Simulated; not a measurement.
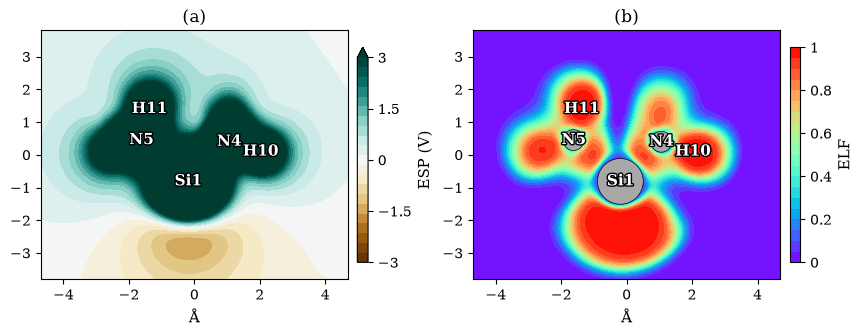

H5N2Si···CH3. (a) molecular electrostatic potential; (b) electron localisation function on the plane of atoms N4, Si1 and N5. Grey discs cover the atomic cores in the ELF map.

A transition-state structure; geometry: PBE0-D4/def2-TZVP.

Level of theory: RKS PBE0-D4/def2-TZVPP.

```xyz
12

Si   -0.6272   -0.9886    0.2502
C     1.4094   -0.1547    0.4804
H     0.6112   -0.0135   -0.6714
N    -1.5525    0.3444    0.8754
N    -0.3926   -0.2125   -1.4777
H     2.1717   -0.8988    0.2388
H     1.2505   -0.1720    1.5616
H     1.8161    0.8467    0.2641
H    -1.3773    1.3246    0.7061
H    -2.0282    0.2137    1.7536
H    -1.0072    0.5520   -1.7223
H    -0.2740   -0.8412   -2.2590
```

### Interpret the plot.

- The plane passes through Si, N and H nuclei.
- Si–N (1.74 Å): the ELF peaks at about 0.90 between the atoms, as expected for a polar covalent bond.
- N–H (1.01 Å): the ELF climbs to about 1 towards the hydrogen, as it does in any bond to H (a covalent bond by its length).
- Si–N (1.91 Å): the ELF peaks at about 0.90 between the atoms, as expected for a polar covalent bond.
- The ELF also peaks beside Si1, away from the bonds: lone-pair regions.
- Outside the dense part of the complex the potential is most negative (−1.5 V) near Si1.

Time and hardware: the PBE0-D4/def2-TZVPP run behind this (12 atoms in its input) took 2.2 s (wall time) on 4 threads of Arm Neoverse V2. Launch command: `dft run in.yaml --threads 4 --pin off --events-out ev --progress --plain --max-ram 9574MiB`. The host was shared, so the time is rough. The program was a development build.
